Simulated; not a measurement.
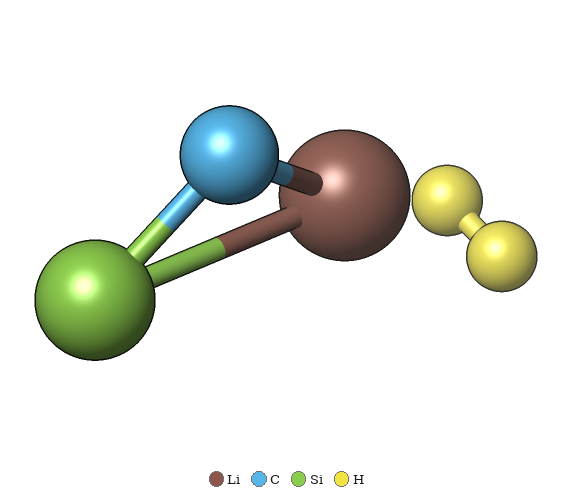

State: neutral, doublet. The geometry was computed by an optimisation with PBE0-D4/def2-TZVP. No frequency run is at hand to confirm it as a minimum. Level of theory: UKS PBE0-D4/def2-TZVP.

Computed properties:

The species is CH₂LiSi.
- dipole moment: 6.03 D
- ⟨S²⟩ of the determinant: 0.780

Run time: the PBE0-D4/def2-TZVP run behind this (5 atoms in its input) needed 21 s on 2 threads of Arm Neoverse V1. The host was shared with other jobs. The program was a development build.
